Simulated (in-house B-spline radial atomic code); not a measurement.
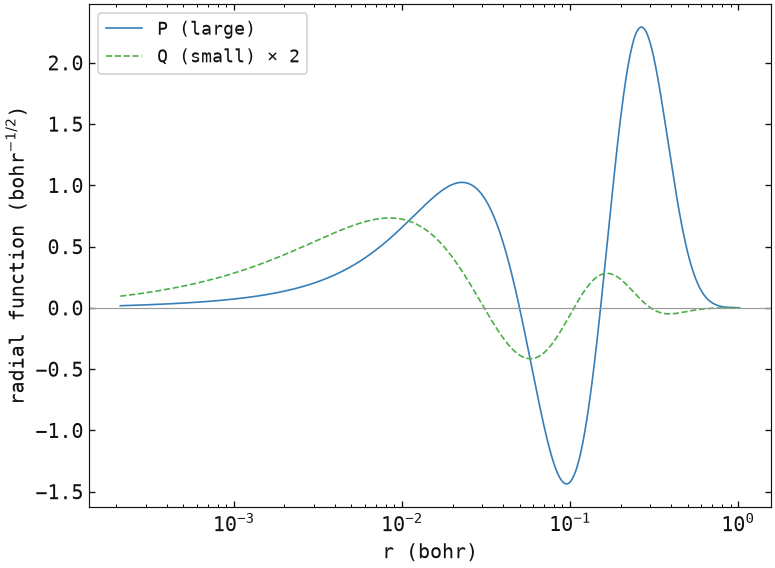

The Am⁶³⁺ ion in the configuration [Ar] 3d9 4s2 4p2 4f1 (open shells shared over both j by 2j + 1). Level of theory: Dirac-Hartree-Fock, average of configuration, Fermi nucleus, basis-set limit. Computed with an in-house B-spline radial code.

```
Z = 95
electrons = 32.0
configuration = [Ar] 3d9 4s2 4p2 4f1
hamiltonian = dirac
method = hf
spin_polarised = False
nucleus = fermi
rms_radius = 5.9048
mass_number = 243
atomic_mass = 243.061379889
speed_of_light = 137.035999084
```

The plot shows the large and small radial components of one occupied spinor.

> Which spinor (n, l, j) is it?

It is 4p1/2. The spinor has κ = 1: the large component has l = 1 and 2 radial nodes (r = 0.0500 and 0.152 bohr), the small one has l = 0. The small component carries 0.53 % of the norm; ⟨r⟩ = 0.267 bohr and the eigenvalue is −4678 eV. The nodes of P give n − l − 1 and its extent picks the shell; Q has as many nodes as P for κ < 0 and one more for κ > 0.

Cost: the run behind this took 0.61 s of wall time on one thread (processor not recorded).
